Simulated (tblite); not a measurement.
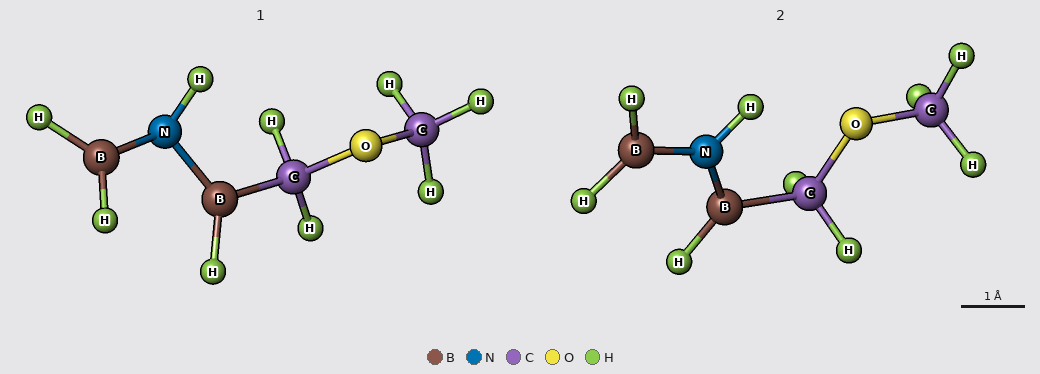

Two geometries of C2H9B2NO, drawn at one scale. One is the start of a relaxation, the other its converged end. Style: ball-and-stick. Shown at a tilt.

All numbers below come from tblite 0.8.0, GFN2-xTB geometry optimisation, gas phase. 

Which one is relaxed?

Answer. Structure 2 is the relaxed one. The energy falls by 35.1 kcal/mol in 150 geometry steps. An H atom moves most after the best rigid fit: 1.46 Å. Largest moves by element: H 1.46 Å, O 0.65 Å, N 0.55 Å, B 0.38 Å, C 0.37 Å. Among the contacts that change: B–N 1.518 → 1.406 Å, B–N 1.471 → 1.404 Å, H–N 1.049 → 1.014 Å, C–H 1.135 → 1.103 Å. Bond angles that change, for instance: B–N–B 115.5° → 129.4°, C–O–C 102.2° → 113.2°, O–C–H 105.4° → 111.4°. Groups turn about B–C by about 85°. The run took 0.8 s on 1 thread of Arm Neoverse V1, on a shared host.
